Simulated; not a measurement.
Co₁₄H (slab)

The calculation's input:

```
crystal:
  lattice:
    - [5.014, 0.0, 0.0]
    - [2.507, 4.34225137, 0.0]
    - [0.0, 0.0, 26.207]
  atoms:
    - { symbol: Co, position: [0.0, 0.0, 0.2671042088] }
    - { symbol: Co, position: [0.5, 0.0, 0.2671042088] }
    - { symbol: Co, position: [0.0, 0.5, 0.2671042088] }
    - { symbol: Co, position: [0.5, 0.5, 0.2671042088] }
    - { symbol: Co, position: [0.8333333333, 0.3333333333, 0.3447361392] }
    - { symbol: Co, position: [0.3333333333, 0.3333333333, 0.3447361392] }
    - { symbol: Co, position: [0.8333333333, 0.8333333333, 0.3447361392] }
    - { symbol: Co, position: [0.3333333333, 0.8333333333, 0.3447361392] }
    - { symbol: Co, position: [0.0, 0.0, 0.4223680696] }
    - { symbol: Co, position: [0.5, 0.0, 0.4223680696] }
    - { symbol: Co, position: [0.0, 0.5, 0.4223680696] }
    - { symbol: Co, position: [0.5, 0.5, 0.4223680696] }
    - { symbol: Co, position: [0.8333333333, 0.3333333333, 0.5] }
    - { symbol: Co, position: [0.3333333333, 0.3333333333, 0.5] }
    - { symbol: Co, position: [0.8333333333, 0.8333333333, 0.5] }
    - { symbol: Co, position: [0.3333333333, 0.8333333333, 0.5] }
    - { symbol: Co, position: [0.0, 0.0, 0.5776319304] }
    - { symbol: Co, position: [0.5, 0.0, 0.5776319304] }
    - { symbol: Co, position: [0.0, 0.5, 0.5776319304] }
    - { symbol: Co, position: [0.5, 0.5, 0.5776319304] }
    - { symbol: Co, position: [0.8333333333, 0.3333333333, 0.6552638608] }
    - { symbol: Co, position: [0.3333333333, 0.3333333333, 0.6552638608] }
    - { symbol: Co, position: [0.8333333333, 0.8333333333, 0.6552638608] }
    - { symbol: Co, position: [0.3333333333, 0.8333333333, 0.6552638608] }
    - { symbol: Co, position: [0.0, 0.0, 0.7328957912] }
    - { symbol: Co, position: [0.5, 0.0, 0.7328957912] }
    - { symbol: Co, position: [0.0, 0.5, 0.7328957912] }
    - { symbol: Co, position: [0.5, 0.5, 0.7328957912] }
    - { symbol: H, position: [0.1666666667, 0.1666666667, 0.7691456481] }
    - { symbol: H, position: [0.6666666667, 0.1666666667, 0.7691456481] }
scf:
  occupations: { method: gaussian, width: 0.1 }
output:
  forces: true
  stress: false
  write_density: true
  write_potential: true
  elf: true
  volumetric_format: npy
hamiltonian:
  xc: pbe
magnetization:
  spin_polarized: true
efield:
  axis: 3
  dipole_correction: true
kpoints:
  mp_grid: { grid: [8, 8, 1] }
relax:
  f_tol: 0.01
```

Command:

```sh
dft run input.yaml --threads 8 --pin off --max-ram 24576MiB --backend cpu --events-out ev --progress --plain --runs-dir out
```

The fields are those of the run's last geometry, not of the input's.

The program warned that no starting moments were given; spin-polarised.

Level of theory: DFT PBE, scalar-relativistic, plane waves, PAW.

Core electrons are frozen (PAW), and the valence fields are smoothed inside the atomic spheres.

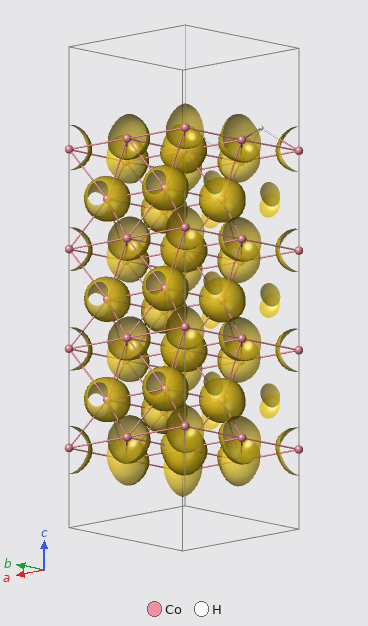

Figure 1. Isosurface of the magnetisation density (up minus down) at +0.08 e/Å³ (yellow), seen at an oblique angle. Sticks mark near contacts.

**Which atoms carry the moments, and with what signs?**

The spin density sits on Co: +1.7 μB (×26) and +1.4 μB (×2) in one cell of 30 atoms: parallel moments (a ferromagnetic arrangement) in this solution. The cell of the calculation (30 atoms) carries 45.3 μB of net spin moment.

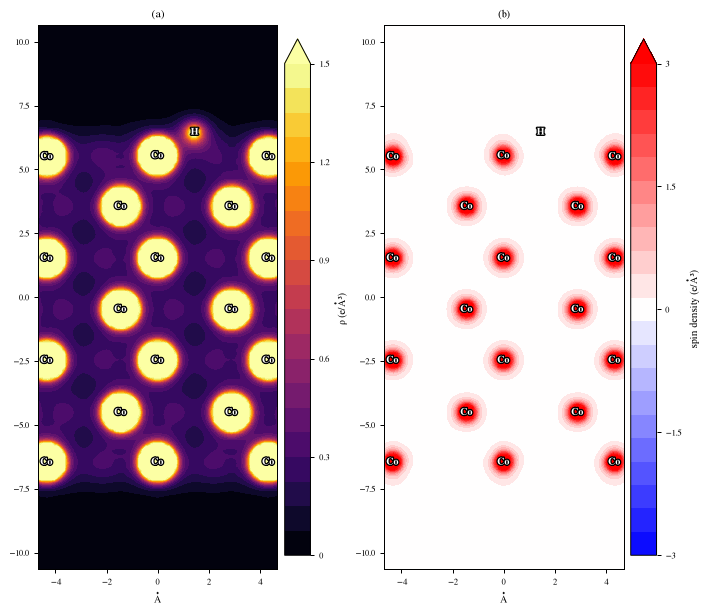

Figure 2. (a) valence electron density; (b) spin density on the (11̄0) plane of the calculation cell, a cut from vacuum to vacuum.

**Describe what can be read from this map.**

- The section cuts through Co and H sites.
- Co–H (1.70 Å): ρ at the midpoint is about 0.85 e/Å³.
- Co–Co (2.43 Å): ρ at the midpoint is about 0.38 e/Å³.
- Co–Co (2.47 Å): the density is about 0.35 e/Å³ at the midpoint.
- Co–Co (2.50 Å): ρ is about 0.33 e/Å³ halfway.
- The density dies away to nearly zero in the vacuum.

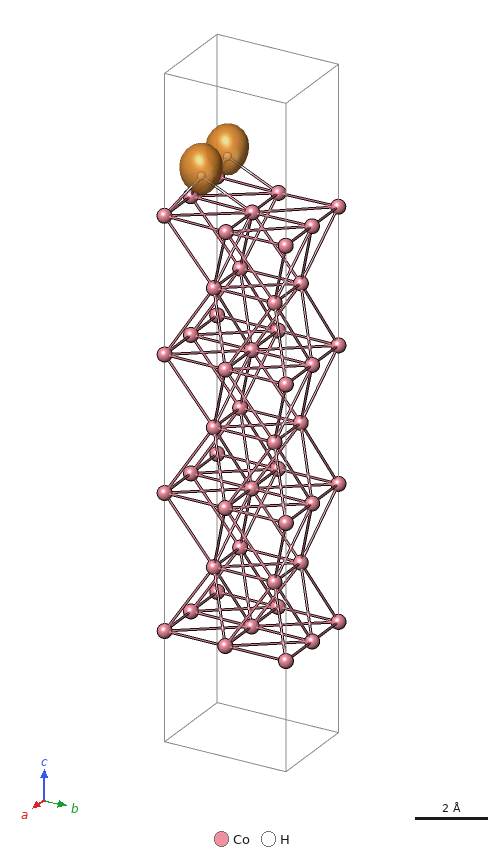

Figure 3. Isosurface of the electron localisation function at 0.8 (orange), seen slightly off an axis. Only the valence region is drawn (cores and ρ < 0.01 e/Å³ removed). Sticks mark near contacts.

**What do the ELF domains correspond to?**

The ELF exceeds this value in two regions around hydrogen nuclei, counted in one cell of 30 atoms. Counts are for one cell; the picture repeats the cell along the surface. Profiles from the grid: Co–H (1.70 Å): the ELF climbs to about 1 towards the hydrogen. Co–Co (2.42 Å): the ELF is about 0.30 at the midpoint; no localised pair shows between them.

**Does the calculation make it a metal, or give it a gap?**

It is metallic or semimetallic at this level of theory: no gap opens.

Run time: the PBE relaxation behind this (30 atoms in its input) took 15 min of wall time on 8 threads of Intel Xeon Platinum 8375C (Ice Lake), with a peak memory of 12 GiB. The host was shared with other jobs. The program was a development build.
